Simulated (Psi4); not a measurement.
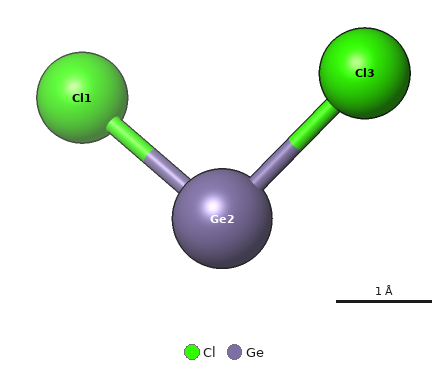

Fig. 1: The input geometry (ball-and-stick view, seen at a tilt; atoms are numbered from 1 in the order of the input). Sticks mark near contacts.

# Geometry relaxation of GeCl$_{2}$ (part 1 of 3)

- system: GeCl$_{2}$
- method: PBE/def2-SVP, RKS, dispersion D4 (Psi4 1.11)

The geometry comes from this level: GFN2-xTB, rattled.

### Log
```
Psi4 1.11 release

gradient() will perform analytic gradient computation.

   => Loading Basis Set <=

    Name: DEF2-SVP
    Role: ORBITAL
    Keyword: BASIS

   => PBE-D4(BJ,EEQ)ATM: Empirical Dispersion <=

        a1 =       0.385750
        a2 =       4.806885
       alp =      16.000000
        s6 =       1.000000
        s8 =       0.959481
        s9 =       1.000000
        ga =       3.000000
        gc =       2.000000
        wf =       6.000000

         ---------------------------------------------------------
                                   SCF
                              RKS Reference
                        2 Threads,   3147 MiB Core
         ---------------------------------------------------------

  ==> Geometry <==

    Molecular point group: c1
    Full point group: Cs

    Geometry (in Angstrom), charge = 0, multiplicity = 1:

       Center              X                  Y                   Z               Mass
    ------------   -----------------  -----------------  -----------------  -----------------
         CL          -0.633406125667    -1.684401693467     0.000000000000    34.968852682000
         GE           0.691636768677     0.035491647828    -0.000000000000    73.921177761000
         CL          -0.828655126052     1.609375371271     0.000000000000    34.968852682000

  Running in c1 symmetry.

  Rotational constants: A =      0.23118  B =      0.08856  C =      0.06403 [cm^-1]
  Rotational constants: A =   6930.57265  B =   2654.83187  C =   1919.53351 [MHz]
  Nuclear repulsion =  310.495078214568821

  Charge       = 0
  Multiplicity = 1
  Electrons    = 66
  Nalpha       = 33
  Nbeta        = 33

  ==> Algorithm <==

  SCF Algorithm Type is DF.
  DIIS enabled.
  MOM disabled.
  Fractional occupation disabled.
  Guess Type is SAD.
  Energy threshold   = 1.00e-08
  Density threshold  = 1.00e-08
  Integral threshold = 1.00e-12

  ==> Primary Basis <==

  Basis Set: DEF2-SVP
    Blend: DEF2-SVP
    Number of shells: 28
    Number of basis functions: 68
    Number of Cartesian functions: 73
    Spherical Harmonics?: true
    Max angular momentum: 2

  ==> DFT Potential <==

   => LibXC <=

    Version 7.1.2

   => Composite Functional: PBE-D4BJEEQATM <=

    PBE GGA Exchange-Correlation Functional

    Deriv               =              1
    GGA                 =           TRUE
    Meta                =          FALSE

    Exchange Hybrid     =          FALSE
    MP2 Hybrid          =          FALSE

   => Exchange Functionals <=

    1.0000     XC_GGA_X_PBE

   => Correlation Functionals <=

    1.0000     XC_GGA_C_PBE

   => LibXC Density Thresholds  <==

    XC_GGA_C_PBE:  1.00E-12
    XC_GGA_X_PBE:  1.00E-15

   => Molecular Quadrature <=

    Radial Scheme          =       TREUTLER
    Pruning Scheme         =           NONE
    Nuclear Scheme         =       TREUTLER

    Blocking Scheme        =         OCTREE
    BS radius alpha        =              1
    Pruning alpha          =              1
    Radial Points          =             75
    Spherical Points       =            302
    Total Points           =          62815
    Total Blocks           =            552
    Max Points             =            255
    Max Functions          =             63
    Weights Tolerance      =       1.00E-15

   => Loading Basis Set <=

    Name: (DEF2-SVP AUX)
    Role: JKFIT
    Keyword: DF_BASIS_SCF

  ==> Integral Setup <==

  DFHelper Memory: AOs need 0.021 GiB; user supplied 2.217 GiB.
  SCF_SUBTYPE=INCORE selected. In-core MEM_DF algorithm will be used.
  Using in-core AOs.

  ==> MemDFJK: Density-Fitted J/K Matrices <==

    J tasked:                   Yes
    K tasked:                    No
    wK tasked:                   No
    Memory [MiB]:              2270
    Algorithm:                 Core
    Schwarz Cutoff:           1E-12
    Mask sparsity (%):       3.9360
    Fitting Condition:        1E-10

   => Auxiliary Basis Set <=

  Basis Set: (DEF2-SVP AUX)
    Blend: DEF2-UNIVERSAL-JKFIT
    Number of shells: 136
    Number of basis functions: 522
    Number of Cartesian functions: 681
    Spherical Harmonics?: true
    Max angular momentum: 5

  Cached 100.0% of DFT collocation blocks in 0.088 [GiB].

  Minimum eigenvalue in the overlap matrix is 2.1573985389E-02.
  Reciprocal condition number of the overlap matrix is 6.7762737198E-03.
    Using symmetric orthogonalization.

  ==> Pre-Iterations <==

  SCF Guess: Superposition of Atomic Densities via on-the-fly atomic UHF (no occupation information).

   -------------------------
    Irrep   Nso     Nmo
   -------------------------
     A         68      68
   -------------------------
    Total      68      68
   -------------------------

  ==> Iterations <==

                           Total Energy        Delta E     RMS |[F,P]|

   @DF-RKS iter SAD: -2992.93423408687704   -2.99293e+03   0.00000e+00
   @DF-RKS iter   1: -2994.84909564993814   -1.91486e+00   3.56949e-02 DIIS/ADIIS
   @DF-RKS iter   2: -2990.23354665564966    4.61555e+00   8.88649e-02 DIIS/ADIIS
   @DF-RKS iter   3: -2996.03803537174508   -5.80449e+00   1.45438e-02 DIIS/ADIIS
   @DF-RKS iter   4: -2996.20473162412509   -1.66696e-01   4.01266e-03 DIIS/ADIIS
   @DF-RKS iter   5: -2996.25287311413967   -4.81415e-02   9.65134e-04 DIIS/ADIIS
   @DF-RKS iter   6: -2996.25466448984344   -1.79138e-03   6.03866e-05 DIIS
   @DF-RKS iter   7: -2996.25467224049271   -7.75065e-06   2.90938e-05 DIIS
   @DF-RKS iter   8: -2996.25467481528449   -2.57479e-06   8.59634e-06 DIIS
   @DF-RKS iter   9: -2996.25467504965627   -2.34372e-07   1.10750e-06 DIIS
   @DF-RKS iter  10: -2996.25467505339702   -3.74075e-09   1.65363e-07 DIIS
   @DF-RKS iter  11: -2996.25467505348252   -8.54925e-11   5.72181e-08 DIIS
   @DF-RKS iter  12: -2996.25467505349116   -8.64020e-12   1.31591e-08 DIIS
   @DF-RKS iter  13: -2996.25467505349343   -2.27374e-12   6.38591e-10 DIIS
  Energy and wave function converged.

  ==> Post-Iterations <==

   Electrons on quadrature grid:
      Ntotal   =   65.9999978429 ; deviation = -2.157e-06

    Orbital Energies [Eh]
    ---------------------

    Doubly Occupied:

       1A   -397.067827     2A   -100.636324     3A   -100.633815
       4A    -49.200644     5A    -43.828668     6A    -43.827200
       7A    -43.826455     8A     -9.172602     9A     -9.169809
      10A     -6.999727    11A     -6.996997    12A     -6.995552
      13A     -6.993054    14A     -6.992767    15A     -6.990280
      16A     -6.021834    17A     -4.242583    18A     -4.238741
      19A     -4.235773    20A     -1.146432    21A     -1.145104
      22A     -1.142712    23A     -1.142709    24A     -1.139807
      25A     -0.755515    26A     -0.729389    27A     -0.471276
      28A     -0.349452    29A     -0.313915    30A     -0.311788
      31A     -0.284712    32A     -0.267903    33A     -0.251181

    Virtual:

      34A     -0.132798    35A     -0.030425    36A     -0.021482
      37A      0.106212    38A      0.251380    39A      0.260390
      40A      0.280187    41A      0.305093    42A      0.314476
      43A      0.329346    44A      0.400516    45A      0.464360
      46A      0.549816    47A      0.619858    48A      0.699851
      49A      0.711124    50A      0.713180    51A      0.713614
      52A      0.715651    53A      0.753159    54A      0.758909
      55A      0.770454    56A      0.778250    57A      0.870775
      58A      0.888194    59A      0.925636    60A      0.939900
      61A      0.958896    62A      1.191919    63A      1.234182
      64A      2.270347    65A      2.272610    66A      2.305434
      67A      2.337468    68A      2.437698

    Final Occupation by Irrep:
              A
    DOCC [    33 ]
    NA   [    33 ]
    NB   [    33 ]

  @DF-RKS Final Energy: -2996.25467505349343

   => Energetics <=

    Nuclear Repulsion Energy =            310.4950782145688208
    One-Electron Energy =               -4783.7348126355391287
    Two-Electron Energy =                1611.8368487985335378
    DFT Exchange-Correlation Energy =    -134.8481914390519023
    Empirical Dispersion Energy =          -0.0035979920047298
    VV10 Nonlocal Energy =                  0.0000000000000000
    Total Energy =                      -2996.2546750534934290

Computation Completed

Properties will be evaluated at   0.000000,   0.000000,   0.000000 [a0]

Properties computed using the SCF density matrix

 Multipole Moments:

 ------------------------------------------------------------------------------------
     Multipole            Electronic (a.u.)      Nuclear  (a.u.)        Total (a.u.)
 ------------------------------------------------------------------------------------

 L = 1.  Multiply by 2.5417464519 to convert [e a0] to [Debye]
 Dipole X            :          5.8077336           -5.1450906            0.6626430
 Dipole Y            :          0.2689244           -0.2640226            0.0049018
 Dipole Z            :          0.0000000            0.0000000            0.0000000
 Magnitude           :                                                    0.6626611

 ------------------------------------------------------------------------------------

	total time  =          7 seconds =       0.12 minutes

         ------------------------------------------------------------
                                   SCF GRAD
         ------------------------------------------------------------

  ==> Geometry <==

    Molecular point group: c1
    Full point group: Cs

    Geometry (in Angstrom), charge = 0, multiplicity = 1:

       Center              X                  Y                   Z               Mass
    ------------   -----------------  -----------------  -----------------  -----------------
         CL          -0.633406125667    -1.684401693467     0.000000000000    34.968852682000
         GE           0.691636768677     0.035491647828    -0.000000000000    73.921177761000
         CL          -0.828655126052     1.609375371271     0.000000000000    34.968852682000

  Nuclear repulsion =  310.495078214568821

  ==> Basis Set <==

  Basis Set: DEF2-SVP
    Blend: DEF2-SVP
    Number of shells: 28
    Number of basis functions: 68
    Number of Cartesian functions: 73
    Spherical Harmonics?: true
    Max angular momentum: 2

  ==> DFJKGrad: Density-Fitted SCF Gradients <==

    Gradient:                    1
    J tasked:                  Yes
    K tasked:                   No
    wK tasked:                  No
    Integrals threads:           2
    Memory [MiB]:             2360
    Schwarz Cutoff:          1E-12
    Fitting Condition:       1E-10

   => Auxiliary Basis Set <=

  Basis Set: (DEF2-SVP AUX)
    Blend: DEF2-UNIVERSAL-JKFIT
    Number of shells: 136
    Number of basis functions: 522
    Number of Cartesian functions: 681
    Spherical Harmonics?: true
    Max angular momentum: 5

   => Molecular Quadrature <=

    Radial Scheme          =       TREUTLER
    Pruning Scheme         =           NONE
    Nuclear Scheme         =       TREUTLER

    Blocking Scheme        =         OCTREE
    BS radius alpha        =              1
    Pruning alpha          =              1
    Radial Points          =             75
    Spherical Points       =            302
    Total Points           =          62815
    Total Blocks           =            552
    Max Points             =            255
    Max Functions          =             63
    Weights Tolerance      =       1.00E-15

  -Total Gradient:
     Atom            X                  Y                   Z
    ------   -----------------  -----------------  -----------------
       1        0.005986008820     0.011582897454    -0.000000000009
       2       -0.009980253246    -0.004089724580     0.000000000019
       3        0.003943692710    -0.007477529704    -0.000000000009

	total time  =          1 seconds =       0.02 minutes

    			-----------------------------------------

    			 OPTKING 3.0: for geometry optimizations

    			        with contributions from

    			-----------------------------------------

	                            ===> Fragment 1 <==

	 Z (Atomic Numbers)          Masses                          Geom
	      17.000000            34.968853         -1.19696410 -3.18305789  0.00000000
	      32.000000            73.921178          1.30700407  0.06706949 -0.00000000
	      17.000000            34.968853         -1.56593124  3.04127868  0.00000000

	 - Coordinate -           - BOHR/RAD -       - ANG/DEG -
	 R(1,2)           =         4.102826           2.171122
	 R(2,3)           =         4.135176           2.188241
	 B(1,2,3)         =         1.717070          98.380846

	        --- Internal Coordinate Step in ANG or DEG, aJ/ANG or AJ/DEG ---
	-------------------------------------------------------------------------------
	           Coordinate      Previous         Force          Change          New
	           ----------      --------        ------          ------        ------
	               R(1,2)       2.17112        0.10563        0.03273       2.20385
	               R(2,3)       2.18824        0.06712        0.02180       2.21004
	             B(1,2,3)      98.38085        0.00073        2.18666     100.56751
	-------------------------------------------------------------------------------

	                                 ==> Convergence Check <==

	Measures of convergence in internal coordinates in au.

	Criteria marked as inactive (o), active & met (*), and active & unmet ( ).

	----------------------------------------------------------------------------------------------~
	   Step    Total Energy     Delta E     Max Force     RMS Force      Max Disp      RMS Disp   ~
	----------------------------------------------------------------------------------------------~
	  Convergence Criteria              o    5.00e-04 *             o             o             o~
	----------------------------------------------------------------------------------------------~
	     1   -2996.25467505   -3.00e+03 o    1.28e-02      1.04e-02 o    6.18e-02 o    4.82e-02 o  ~
	----------------------------------------------------------------------------------------------

Next Geometry in Ang
	Fragment 1 (Ang)

	   Cl  -0.6273662089  -1.7339414597   0.0000000000
	   Ge   0.6818896370   0.0388558731  -0.0000000000
	   Cl  -0.8249479112   1.6555509123   0.0000000000

    Structure for next step:
    Molecular point group: c1
    Full point group: Cs

    Geometry (in Angstrom), charge = 0, multiplicity = 1:

    CL          -0.624727001440    -1.734852382926     0.000000000000
    GE           0.684528844522     0.037944949862    -0.000000000000
    CL          -0.822308703694     1.654639989073     0.000000000000

gradient() will perform analytic gradient computation.

  ==> Geometry <==

    Molecular point group: c1
    Full point group: Cs

    Geometry (in Angstrom), charge = 0, multiplicity = 1:

       Center              X                  Y                   Z               Mass
    ------------   -----------------  -----------------  -----------------  -----------------
         CL          -0.624727001440    -1.734852382926     0.000000000000    34.968852682000
         GE           0.684528844522     0.037944949862    -0.000000000000    73.921177761000
         CL          -0.822308703694     1.654639989073     0.000000000000    34.968852682000

  Running in c1 symmetry.

  Rotational constants: A =      0.23588  B =      0.08364  C =      0.06174 [cm^-1]
  Rotational constants: A =   7071.51645  B =   2507.38669  C =   1851.04975 [MHz]
  Nuclear repulsion =  305.922298858092518

  Charge       = 0
  Multiplicity = 1
  Electrons    = 66
  Nalpha       = 33
  Nbeta        = 33

  ==> Algorithm <==

  SCF Algorithm Type is DF.
  DIIS enabled.
  MOM disabled.
  Fractional occupation disabled.
  Guess Type is READ.
  Energy threshold   = 1.00e-08
  Density threshold  = 1.00e-08
  Integral threshold = 1.00e-12

   => Molecular Quadrature <=

    Radial Scheme          =       TREUTLER
    Pruning Scheme         =           NONE
    Nuclear Scheme         =       TREUTLER

    Blocking Scheme        =         OCTREE
    BS radius alpha        =              1
    Pruning alpha          =              1
    Radial Points          =             75
    Spherical Points       =            302
    Total Points           =          62814
    Total Blocks           =            555
    Max Points             =            253
    Max Functions          =             62
    Weights Tolerance      =       1.00E-15

   => Loading Basis Set <=

    Name: DEF2-SVP
    Role: ORBITAL
    Keyword: BASIS

  Reading orbitals from file scr/calc.default.18544.180.npy, no projection.

  ==> Integral Setup <==

  DFHelper Memory: AOs need 0.020 GiB; user supplied 2.218 GiB.
  SCF_SUBTYPE=INCORE selected. In-core MEM_DF algorithm will be used.
  Using in-core AOs.

  ==> MemDFJK: Density-Fitted J/K Matrices <==

    J tasked:                   Yes
    K tasked:                    No
    wK tasked:                   No
    Memory [MiB]:              2270
    Algorithm:                 Core
    Schwarz Cutoff:           1E-12
    Mask sparsity (%):       4.0225
    Fitting Condition:        1E-10

   => Auxiliary Basis Set <=

  Basis Set: (DEF2-SVP AUX)
    Blend: DEF2-UNIVERSAL-JKFIT
    Number of shells: 136
    Number of basis functions: 522
    Number of Cartesian functions: 681
    Spherical Harmonics?: true
    Max angular momentum: 5

  Cached 100.0% of DFT collocation blocks in 0.087 [GiB].

  Minimum eigenvalue in the overlap matrix is 2.2954007981E-02.
  Reciprocal condition number of the overlap matrix is 7.3126661636E-03.
    Using symmetric orthogonalization.

  ==> Pre-Iterations <==

  SCF Guess: Orbitals guess was supplied from a previous computation.

   -------------------------------------------------------
    Irrep   Nso     Nmo     Nalpha   Nbeta   Ndocc  Nsocc
   -------------------------------------------------------
     A         68      68      33      33      33       0
   -------------------------------------------------------
    Total      68      68      33      33      33       0
   -------------------------------------------------------

  ==> Iterations <==

                           Total Energy        Delta E     RMS |[F,P]|
```

Cost: the Psi4 run behind this (3 atoms in its input) took 22 s of wall time on 2 threads of Intel Xeon at 2.5 GHz (Skylake/Cascade Lake). Launch command: `psi4 calc.inp calc.out -n 2`. The host was shared with other jobs.
